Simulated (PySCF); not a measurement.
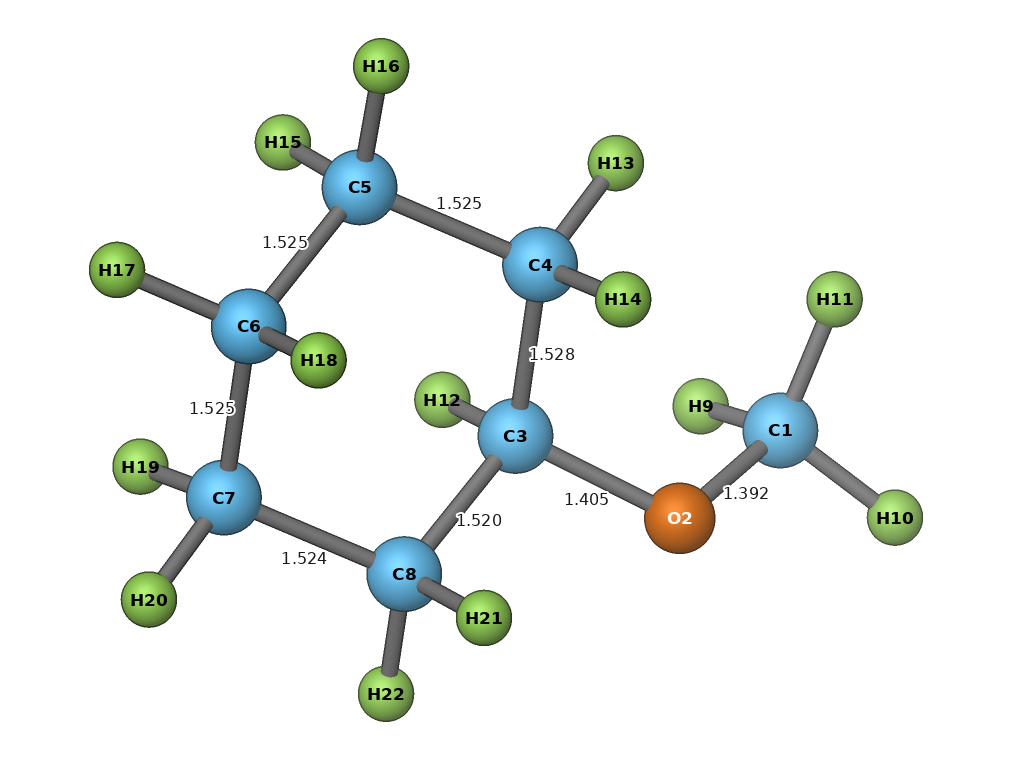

The numbers beside the sticks are distances in Å. Sticks don't show bond order. The geometry was computed by an optimisation with PBE0-D3(BJ)/def2-SVP. No frequency run is at hand to confirm it as a minimum.

Question: Assign a bond order to each marked bond.

Answer: C1–O2 single; O2–C3 single; C3–C4 single; C3–C8 single; C4–C5 single; C5–C6 single; C6–C7 single; C7–C8 single.

Question: Give the structure as SMILES.

Answer: COC1CCCCC1

The PBE0-D3(BJ)/def2-SVP geometry optimisation behind this (22 atoms in its input) took 63 s (wall time) on one thread of Arm Neoverse V1, with a peak memory of 0.8 GiB. The host was shared with other jobs.
